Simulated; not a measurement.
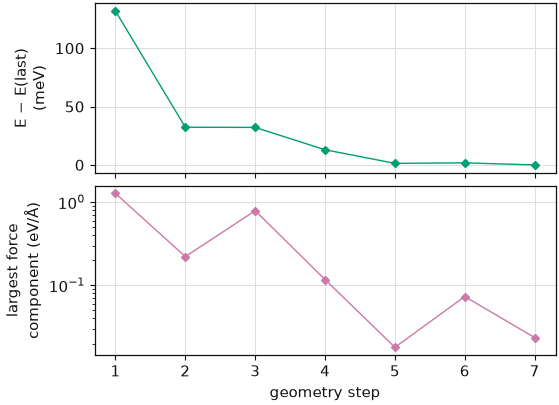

History of a geometry optimisation. The run: H6SSi, by RKS PBE-D4/def2-SVP.

The optimisation met its thresholds at geometry 7, counting the start as the first. The energy fell by about 130 meV from the first step to the last. The largest force on an atom goes from about 1.3 eV/Å at the start to 0.024 eV/Å at the end.

Timing: the run behind this (8 atoms in its input) took 9.5 s (wall time) on 2 threads of Arm Neoverse N1. The host was shared, so the time is rough. The program was a development build.
